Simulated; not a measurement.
**BH₇O₂Si₂ (SMILES OB([SiH3])O[SiH3]): density, localisation and related maps**

The calculation's input:

```
crystal:
  periodic: [false, false, false]
  atoms:
    - { symbol: O, position_ang: [-0.9203, 1.6974, 0.6852] }
    - { symbol: B, position_ang: [-0.748, 0.355, 0.2618] }
    - { symbol: Si, position_ang: [-0.78959, -0.02712, -1.62838] }
    - { symbol: O, position_ang: [-0.51314, -0.71888, 1.22106] }
    - { symbol: Si, position_ang: [-1.95053, -1.33899, 1.77655] }
    - { symbol: H, position_ang: [-0.0692, 2.1723, 0.6652] }
    - { symbol: H, position_ang: [-1.92709, -0.99483, -1.90923] }
    - { symbol: H, position_ang: [0.42223, -0.59796, -2.06028] }
    - { symbol: H, position_ang: [-1.09341, 1.2511, -2.40958] }
    - { symbol: H, position_ang: [-2.72278, -0.24721, 2.41884] }
    - { symbol: H, position_ang: [-1.7012, -2.39403, 2.71123] }
    - { symbol: H, position_ang: [-2.74586, -1.8485, 0.6236] }
basis:
  gaussian: { orbitals: "6-31G*" }
hamiltonian:
  xc: pbe
  dispersion: d4
relax:
  f_tol: 0.015
  max_steps: 40
output:
  orbitals: {}
```

Launched as:

```sh
dft run input.yaml --threads 2 --pin off --max-ram 3072MiB --backend cpu --events-out ev --progress --plain --runs-dir out
```

The fields are those of the relaxed geometry.

Theory: RKS PBE-D4/6-31G*.

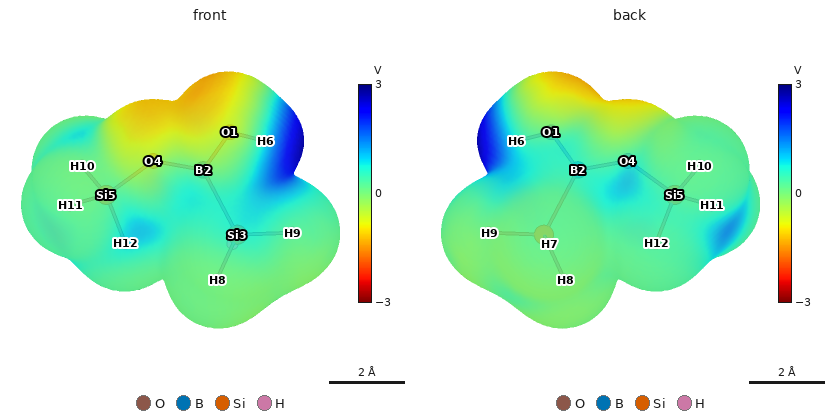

Figure 1. The electrostatic potential painted on the density surface at 0.002 e/bohr³, seen from the front and from behind; the colour scale runs from red (negative) to blue (positive).

Question: Which sites attract a positive test charge, and which a negative one?

Answer: A positive charge is drawn to the negative regions and a negative charge to the positive ones. The most negative region (about −1.3 V) lies over O1, the most positive (about +2.6 V) over H6. O1 is a likely acceptor of a hydrogen bond.

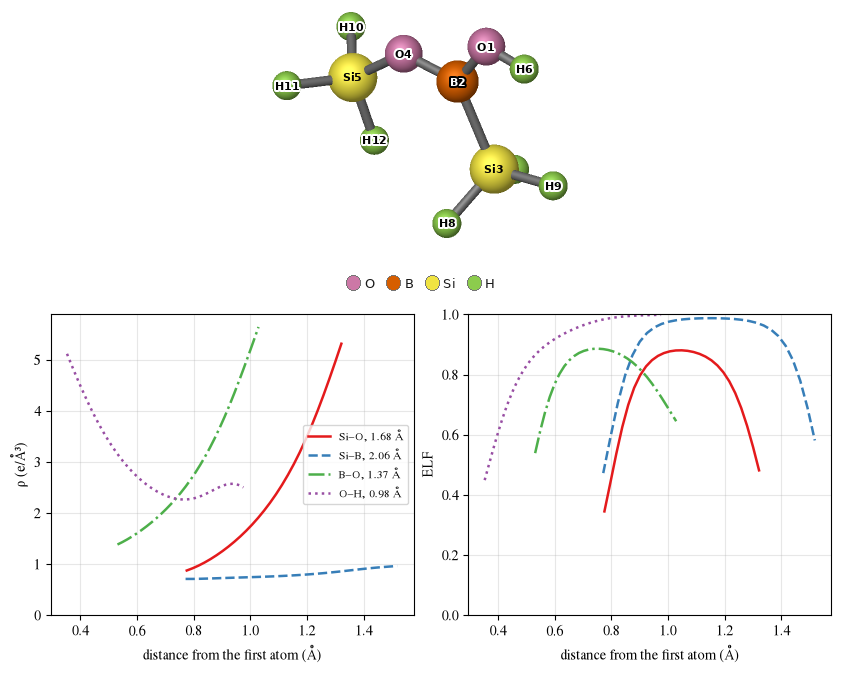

Figure 2. Electron density and ELF along straight lines between neighbouring atoms. The curves leave out the atomic cores. The structure is drawn too.

Question: What kind of bonding do the profiles show?

Answer: Si–O (1.68 Å): the density is about 1 e/Å³ at the midpoint; the ELF peaks at about 0.90 between the atoms: a polar covalent bond.
Si–B (2.06 Å): ρ at the midpoint is about 0.75 e/Å³; the ELF peaks at about 1 between the atoms (localised, covalent bonding).
B–O (1.37 Å): ρ at the midpoint is about 2 e/Å³; the ELF peaks at about 0.90 between the atoms; a shared but strongly polarised pair.
O–H (0.98 Å): ρ is about 3.5 e/Å³ halfway; the ELF climbs to about 1 towards the hydrogen, as it does in any bond to H: a covalent bond by its length.

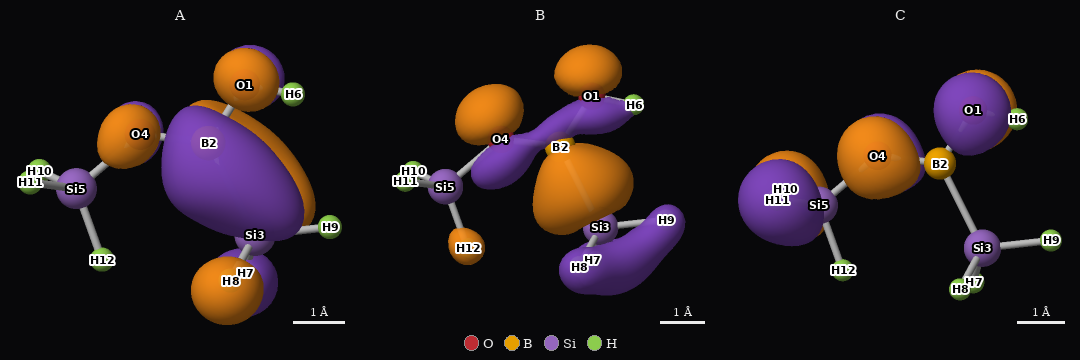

Figure 3. Three frontier orbitals at ±0.1 Å⁻³ᐟ² (orange and purple are the two phases), in no order.

Question: Which picture is the HOMO−1, the HOMO and the LUMO?

Answer: C is the HOMO−1 (−7.38 eV). By Hirshfeld shares it lies mainly on O4 (about 35 %), O1 (about 30 %), Si5 (about 10 %), H11 (about 10 %) and H10 (about 10 %). B is the HOMO (−6.54 eV). Its weight (Hirshfeld) is mainly on Si3 (about 30 %), O4 (about 20 %), B2 (about 20 %) and O1 (about 15 %). A is the LUMO (−1.04 eV). It lies mainly on B2 (about 35 %), Si3 (about 25 %), O1 (about 10 %) and O4 (about 10 %).

Question: What is the HOMO–LUMO gap?

Answer: 5.50 eV between the orbital energies.

Time and hardware: the PBE-D4/6-31G* relaxation behind this (12 atoms in its input) took 48 s on 2 threads of Intel Xeon Platinum 8375C (Ice Lake), with a peak memory of 0.19 GiB. The host was shared, and the program was a development build.
